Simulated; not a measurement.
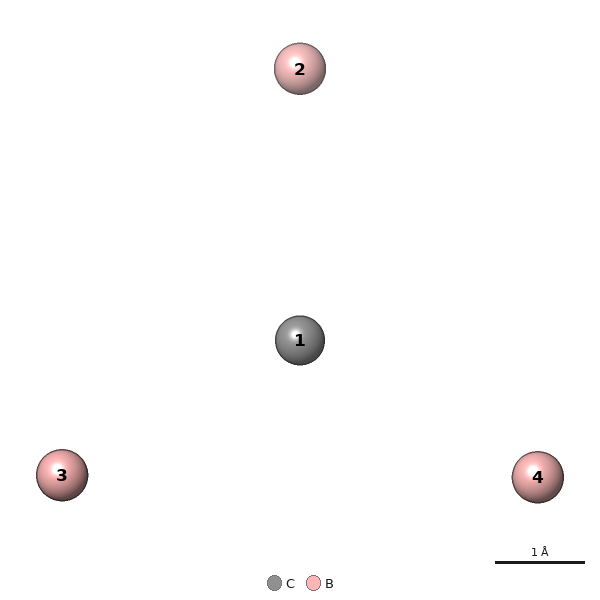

(Drawn from a calculation with the program.)

Orthographic view. Depth is shown by fading: the farther an atom, the more it takes the colour of the background. The species is neutral and a spin doublet. Geometry: a fixed input geometry, not necessarily a minimum.

Give the distance matrix in Å.

```
atom    C1    B2    B3    B4
  C1  0.00                  
  B2  3.09  0.00            
  B3  3.09  5.35  0.00      
  B4  3.09  5.35  5.35  0.00
```
